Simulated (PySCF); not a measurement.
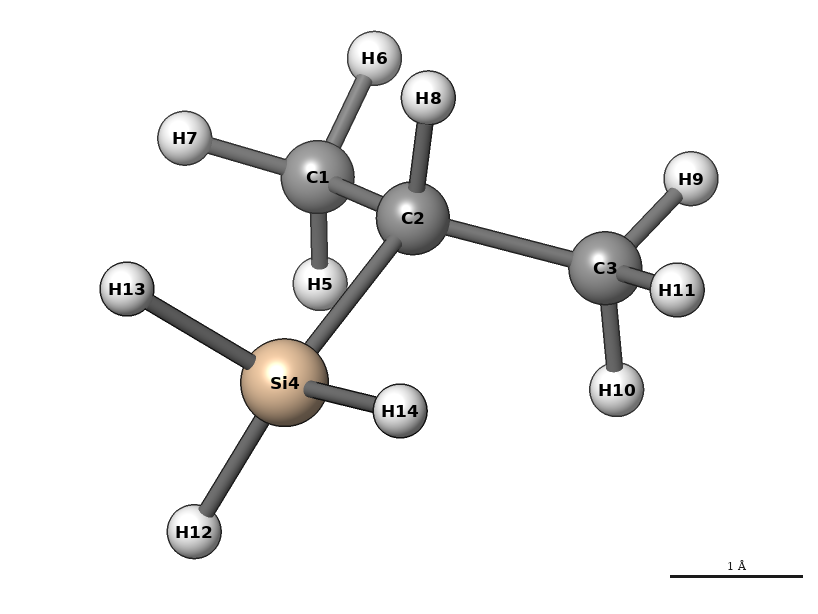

The view is orthographic, and the bar gives the scale. Geometry: a distorted geometry made from a computed GFN2-xTB structure, not a minimum.

Give an XYZ file in the frame of the picture: x to the right, y up, z towards the viewer, origin at the mean of the atomic positions.

```xyz
14
C3H10Si
C   -0.64   0.67  -1.16
C    0.08   0.36   0.08
C    1.54  -0.02  -0.20
Si  -0.89  -0.89   1.20
H   -0.62  -0.14  -1.87
H   -0.21   1.57  -1.68
H   -1.65   0.96  -0.89
H    0.20   1.27   0.69
H    2.19   0.66  -0.82
H    1.62  -0.94  -0.79
H    2.08  -0.19   0.74
H   -1.58  -2.02   0.48
H   -2.09  -0.18   1.85
H   -0.02  -1.10   2.38
```

The PBE0/pcSseg-1 NMR shielding run behind this (14 atoms in its input) took 9.7 s of wall time on one thread (processor not recorded).
